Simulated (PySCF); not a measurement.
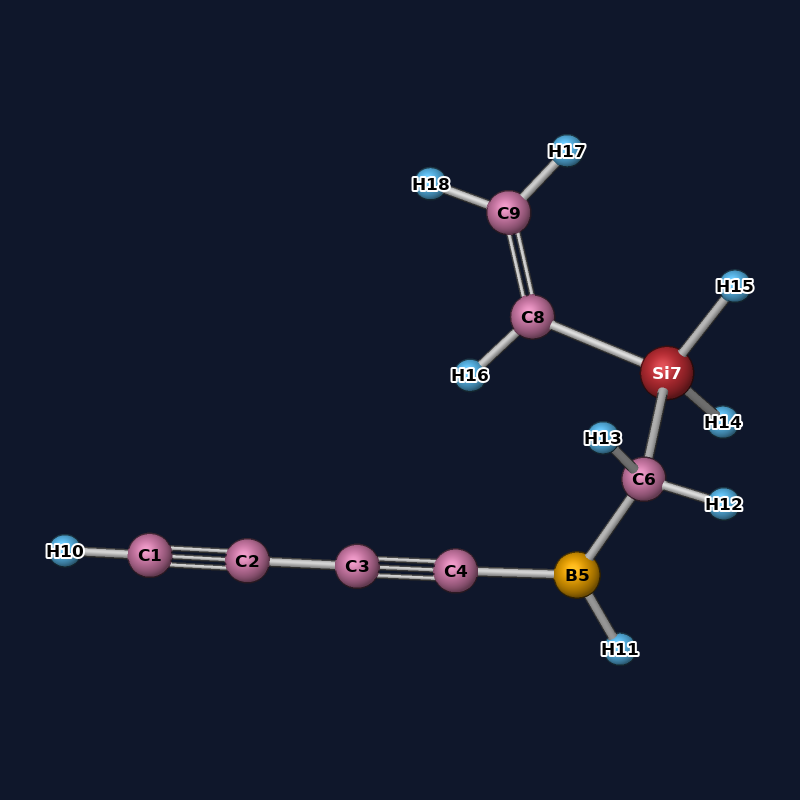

The questions are on isotropic NMR shieldings of the C atoms. Computed geometry: GFN2-xTB optimisation. No frequency run is at hand to confirm it as a minimum. Level of theory: GIAO PBE0/pcSseg-1 NMR shielding, non-relativistic, gas phase (PySCF 2.14.0).

Q: Which C atom is the most shielded (lowest chemical shift)?

A: C6 (157.5 ppm).

Q: Which C atom is the least shielded (highest chemical shift)?

A: C9 (44.5 ppm).

Q: How wide is the range of C shifts?

A: 113.0 ppm.

Give the isotropic NMR shieldings of the C atoms atom by atom.

```tsv
atom	σ (ppm)
C1	89.8
C2	114.4
C3	56.5
C4	95.3
C6	157.5
C8	45.2
C9	44.5
```

The geometry is semi-empirical. Around B, Si such bond lengths and angles can be off by a tenth of an ångström or more and by several degrees, and values that hang on the shape move with them.

Run time: the PBE0/pcSseg-1 NMR shielding run behind this (18 atoms in its input) took 2.6 min of wall time on one thread of Intel Xeon at 2.5 GHz, with a peak memory of 0.93 GiB. The host was shared, so the time is rough.
